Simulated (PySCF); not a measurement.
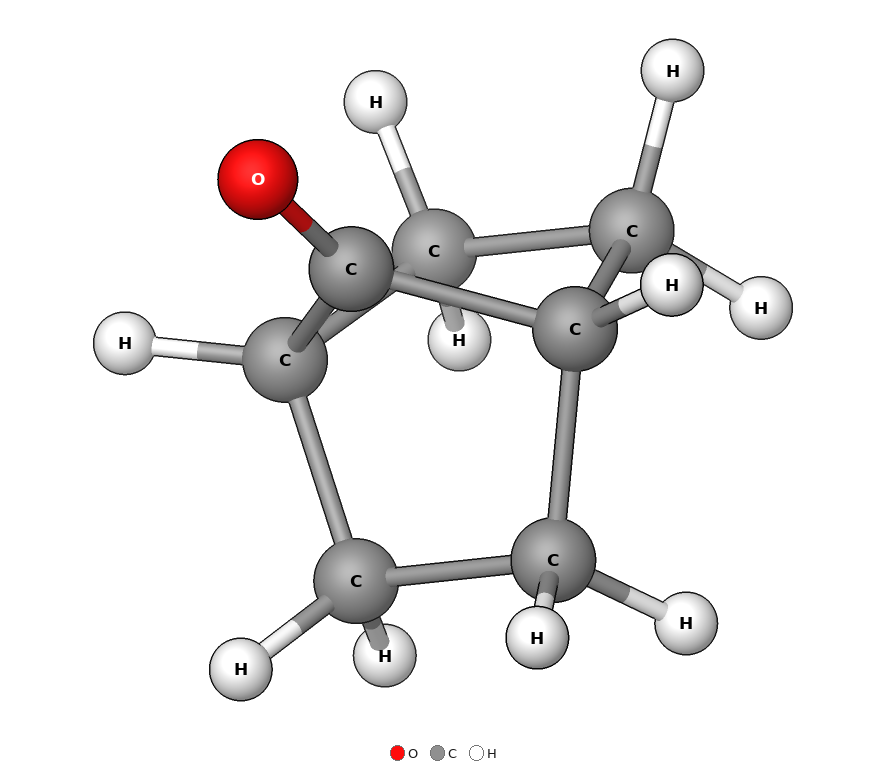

Computed geometry: GFN2-xTB optimisation. No frequency run is at hand to confirm it as a minimum. Properties computed with PBE0/def2-SVPD, gas phase (PySCF 2.14.0). Excitations: vertical, linear response.

Predict the main results.

The species is C₇H₁₀O (`O=C1[C@H]2CC[C@@H]1CC2`).
- dipole moment: 3.23 D
- HOMO energy (Kohn–Sham orbital): −6.86 eV
- LUMO energy (Kohn–Sham orbital): −0.36 eV
- HOMO–LUMO gap: 6.51 eV
- mean static polarisability: 76.1 bohr³
- lowest vertical singlet excitation: 4.33 eV
- its oscillator strength: 0.000
- brightest of the 6 lowest singlets: 7.17 eV
- its oscillator strength: 0.02

Time and hardware: a run of the TDDFT PBE0/def2-SVPD calculation behind this (18 atoms in its input) took 29 s of wall time on one thread of Intel Xeon 6975P-C, with a peak memory of 0.98 GiB. The host was shared, so the time is rough.
